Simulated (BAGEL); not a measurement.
**One shape, several levels: singlet CH2NSi+**

Aim: a comparison of 6 runs (HF/STO-3G, HF/3-21G, HF/def2-SVPD, B3LYP/def2-SVPD, PBE0/def2-SVPD, RI-MP2/def2-SVPD) of singlet CH2NSi+. 

Program for the calculation: BAGEL 1.2.2.

4 further runs of the same task are left out: 2 that didn't finish, 2 set aside as unsound or not needed.

**1. The molecule**

The species is CH2NSi+ (5 atoms), meant as a singlet with charge +1. SMILES of the parent species: `N#C[SiH2]`. The shape is that of a PBE0-D4/def2-TZVP optimisation. That shape belongs to the parent species and isn't relaxed for this state.

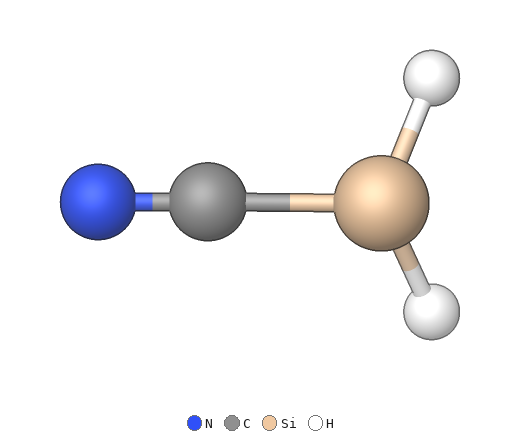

Viewed from a chosen angle; nitrogen blue, carbon grey, silicon light orange, hydrogen white.

**2. A single-point energy at HF/STO-3G (density fitting with qzvpp-jkfit) (run 1)**

Input file input.json:

```json
{ "bagel" : [

{
  "title" : "molecule",
  "basis" : "sto-3g",
  "df_basis" : "qzvpp-jkfit",
  "angstrom" : "true",
  "geometry" : [
    { "atom" : "N", "xyz" : [    1.041800,   -1.219200,    1.572300 ] },
    { "atom" : "C", "xyz" : [    0.565900,   -0.625200,    0.703900 ] },
    { "atom" : "Si", "xyz" : [   -0.092000,    0.267800,   -0.751900 ] },
    { "atom" : "H", "xyz" : [   -1.455400,   -0.223000,   -1.053700 ] },
    { "atom" : "H", "xyz" : [   -0.010400,    1.726000,   -0.511800 ] }
  ]
},
{ "title" : "hf", "charge" : 1 },
{ "title" : "print", "file" : "orbitals.molden", "orbitals" : "true" }

]}
```

The run is started by

```sh
BAGEL_NUM_THREADS=1 BAGEL input.json > input.out
```

Log:

```text
* using 1 threads per process

  ===============================================================
  ===============================================================

  *** Geometry ***

  { "atom" : "N", "xyz" : [      1.968717,     -2.303954,      2.971216 ] },
  { "atom" : "C", "xyz" : [      1.069396,     -1.181457,      1.330178 ] },
  { "atom" : "Si", "xyz" : [     -0.173855,      0.506069,     -1.420885 ] },
  { "atom" : "H", "xyz" : [     -2.750307,     -0.421409,     -1.991204 ] },
  { "atom" : "H", "xyz" : [     -0.019653,      3.261667,     -0.967162 ] },

  Number of auxiliary basis functions:      316

  Since a DF basis is specified, we compute 2- and 3-index integrals:
    o Being stored without compression. Storage requirement is 0.001 GB

  Number of basis functions:       21
  Number of electrons      :       29

    * METHOD: MOLECULE                             0.06

  *** RHF ***

  === Nuclear Repulsion ===
    75.4582738500

      * DIIS with orbital gradients will be used.

  === RHF iteration (sto-3g) ===
      0       -377.42782190          0.04007483           0.00
      1       -377.47643453          0.03612944           0.00
      2       -377.59565590          0.00294507           0.00
      3       -377.59739367          0.00087029           0.00
      4       -377.59764920          0.00024663           0.00
      5       -377.59767177          0.00011072           0.00
      6       -377.59767686          0.00004824           0.00
      7       -377.59767797          0.00001155           0.00
      8       -377.59767801          0.00000740           0.00
      9       -377.59767802          0.00000333           0.00
     10       -377.59767802          0.00000058           0.00
     11       -377.59767802          0.00000011           0.00
     12       -377.59767802          0.00000003           0.00
     13       -377.59767802          0.00000001           0.00
    * SCF iteration converged.

    * Permanent dipole moment:
           (    0.697038,    -1.182306,     2.391966) a.u.

    * METHOD: HF                                   0.10

    * METHOD: PRINT                                0.00

  ===============================================================
```

Wall time 0.28 s (1 thread of Arm Neoverse V1, shared host).

**3. A single-point energy at HF/3-21G (density fitting with qzvpp-jkfit) (run 2)**

Input file input.json:

```json
{ "bagel" : [

{
  "title" : "molecule",
  "basis" : "3-21g",
  "df_basis" : "qzvpp-jkfit",
  "angstrom" : true,
  "geometry" : [
    { "atom" : "N", "xyz" : [       1.041800,      -1.219200,       1.572300 ] },
    { "atom" : "C", "xyz" : [       0.565900,      -0.625200,       0.703900 ] },
    { "atom" : "Si", "xyz" : [      -0.092000,       0.267800,      -0.751900 ] },
    { "atom" : "H", "xyz" : [      -1.455400,      -0.223000,      -1.053700 ] },
    { "atom" : "H", "xyz" : [      -0.010400,       1.726000,      -0.511800 ] }
  ]
},

{
  "title" : "hf",
  "charge" : 1
},

{
  "title" : "print",
  "file" : "orbitals.molden",
  "orbitals" : true
}

]}
```

The run is started by

```sh
BAGEL_NUM_THREADS=1 BAGEL input.json > input.out
```

Log:

```text
* using 1 threads per process

  ===============================================================
  ===============================================================

  *** Geometry ***

  { "atom" : "N", "xyz" : [      1.968717,     -2.303954,      2.971216 ] },
  { "atom" : "C", "xyz" : [      1.069396,     -1.181457,      1.330178 ] },
  { "atom" : "Si", "xyz" : [     -0.173855,      0.506069,     -1.420885 ] },
  { "atom" : "H", "xyz" : [     -2.750307,     -0.421409,     -1.991204 ] },
  { "atom" : "H", "xyz" : [     -0.019653,      3.261667,     -0.967162 ] },

  Number of auxiliary basis functions:      316

  Since a DF basis is specified, we compute 2- and 3-index integrals:
    o Being stored without compression. Storage requirement is 0.003 GB

  Number of basis functions:       35
  Number of electrons      :       29

    * METHOD: MOLECULE                             0.06

  *** RHF ***

  === Nuclear Repulsion ===
    75.4582738500

      * DIIS with orbital gradients will be used.

  === RHF iteration (3-21g) ===
      0       -379.79885718          0.03865866           0.01
      1       -379.85672695          0.03796159           0.01
      2       -379.97882135          0.00307868           0.01
      3       -379.98097490          0.00097488           0.01
      4       -379.98120225          0.00031971           0.01
      5       -379.98123679          0.00014043           0.01
      6       -379.98124494          0.00007218           0.01
      7       -379.98124781          0.00003017           0.01
      8       -379.98124810          0.00001495           0.01
      9       -379.98124814          0.00000475           0.01
     10       -379.98124815          0.00000188           0.01
     11       -379.98124815          0.00000061           0.01
     12       -379.98124815          0.00000021           0.01
     13       -379.98124815          0.00000012           0.01
     14       -379.98124815          0.00000008           0.01
     15       -379.98124815          0.00000004           0.01
     16       -379.98124815          0.00000001           0.01
    * SCF iteration converged.

    * Permanent dipole moment:
           (    0.670001,    -1.170699,     2.421955) a.u.

    * METHOD: HF                                   0.19

    * METHOD: PRINT                                0.00

  ===============================================================
```

It took 0.38 s on 1 thread of Arm Neoverse V1, shared host.

Runs 3 to 5 aren't shown in full; the table further down has their settings and results.

**4. A single-point energy at RI-MP2/def2-SVPD (density fitting with qzvpp-jkfit) (run 6)**

Input file input.json:

```json
{ "bagel": [

{
  "title": "molecule",
  "basis": "def2-svpd.json",
  "df_basis": "qzvpp-jkfit",
  "angstrom": true,
  "geometry": [
    { "atom": "N", "xyz": [       1.041800,      -1.219200,       1.572300 ] },
    { "atom": "C", "xyz": [       0.565900,      -0.625200,       0.703900 ] },
    { "atom": "Si", "xyz": [      -0.092000,       0.267800,      -0.751900 ] },
    { "atom": "H", "xyz": [      -1.455400,      -0.223000,      -1.053700 ] },
    { "atom": "H", "xyz": [      -0.010400,       1.726000,      -0.511800 ] }
  ]
},

{ "title": "hf", "charge": 1 },

{ "title": "mp2", "charge": 1, "ncore": 7 }

]}
```

The basis set def2-SVPD is read from a file made from the Basis Set Exchange's data (not shown).

The run is started by

```sh
BAGEL_NUM_THREADS=1 BAGEL input.json > input.out
```

Log:

```text
* using 1 threads per process

  ===============================================================
  ===============================================================

  *** Geometry ***

  { "atom" : "N", "xyz" : [      1.968717,     -2.303954,      2.971216 ] },
  { "atom" : "C", "xyz" : [      1.069396,     -1.181457,      1.330178 ] },
  { "atom" : "Si", "xyz" : [     -0.173855,      0.506069,     -1.420885 ] },
  { "atom" : "H", "xyz" : [     -2.750307,     -0.421409,     -1.991204 ] },
  { "atom" : "H", "xyz" : [     -0.019653,      3.261667,     -0.967162 ] },

  Number of auxiliary basis functions:      316

  Since a DF basis is specified, we compute 2- and 3-index integrals:
    o Being stored without compression. Storage requirement is 0.016 GB

  Number of basis functions:       80
  Number of electrons      :       29

    * METHOD: MOLECULE                             0.09

  *** RHF ***

  === Nuclear Repulsion ===
    75.4582738500

      * DIIS with orbital gradients will be used.

  === RHF iteration (def2-svpd.json) ===
      0       -381.66390353          0.02368504           0.02
      1       -381.73344589          0.02137876           0.02
      2       -381.86720946          0.00264841           0.02
      3       -381.87080856          0.00066417           0.02
      4       -381.87108468          0.00021744           0.02
      5       -381.87113131          0.00008767           0.02
      6       -381.87114132          0.00004378           0.02
      7       -381.87114484          0.00001696           0.02
      8       -381.87114534          0.00000412           0.02
      9       -381.87114536          0.00000178           0.02
     10       -381.87114536          0.00000100           0.02
     11       -381.87114537          0.00000037           0.02
     12       -381.87114537          0.00000010           0.02
     13       -381.87114537          0.00000004           0.02
     14       -381.87114537          0.00000002           0.02
     15       -381.87114537          0.00000001           0.02
     16       -381.87114537          0.00000001           0.02
    * SCF iteration converged.

    * Permanent dipole moment:
           (    0.732292,    -1.208988,     2.394011) a.u.

    * METHOD: HF                                   0.44

  *** RHF ***

  === Nuclear Repulsion ===
    75.4582738500

      * DIIS with orbital gradients will be used.

  === RHF iteration (def2-svpd.json) ===
      0       -381.87114537          0.00000000           0.02
    * SCF iteration converged.

    * Permanent dipole moment:
           (    0.732292,    -1.208988,     2.394010) a.u.

  === DF-MP2 calculation ===

    * freezing 7 orbitals
    * 3-index integral transformation done
    * assembly done

      MP2 correlation energy:   -0.3687146204      0.01

      MP2 total energy:       -382.2398599857

    * METHOD: MP2                                  0.06

  ===============================================================
```

Wall time 0.73 s (1 thread of Arm Neoverse V1, shared host).

**5. All runs side by side**

| run | level | frozen core orbitals | energy (Eh) | HOMO energy (eV) | LUMO energy (eV) | HOMO–LUMO gap (eV) | wall time |
| --- | --- | --- | --- | --- | --- | --- | --- |
| 1 | HF/STO-3G (density fitting with qzvpp-jkfit) | – | -377.597678 | -17.57 | -6.15 | 11.43 | 0.28 s |
| 2 | HF/3-21G (density fitting with qzvpp-jkfit) | – | -379.981248 | -18.96 | -8.40 | 10.56 | 0.38 s |
| 3 | HF/def2-SVPD (density fitting with qzvpp-jkfit) | – | -381.871145 | -19.02 | -8.33 | 10.69 | 0.69 s |
| 4 | B3LYP/def2-SVPD (density fitting with qzvpp-jkfit) | – | -382.999202 | -15.90 | -11.92 | 3.98 | 3.6 s |
| 5 | PBE0/def2-SVPD (density fitting with qzvpp-jkfit) | – | -382.738814 | -16.15 | -11.68 | 4.47 | 3.3 s |
| 6 | RI-MP2/def2-SVPD (density fitting with qzvpp-jkfit) | 7 | -382.239860 | – | – | – | 0.73 s |

**6. Summary of results**

| quantity | value |
| --- | --- |
| run 6: total energy | -382.23986 Eh |
| run 6: correlation energy (7 core orbitals frozen) | -368.7 mEh |

In words: Over runs 1, 2, 3, 4, 5 the HOMO–LUMO gap runs from 3.98 eV (B3LYP/def2-SVPD) to 11.43 eV (HF/STO-3G). The two ends differ in method and basis. Totals of different functionals can't be ranked against each other. In run 1 the basis is minimal, so the values are rough. All runs together took 9 s, the longest 3.6 s.
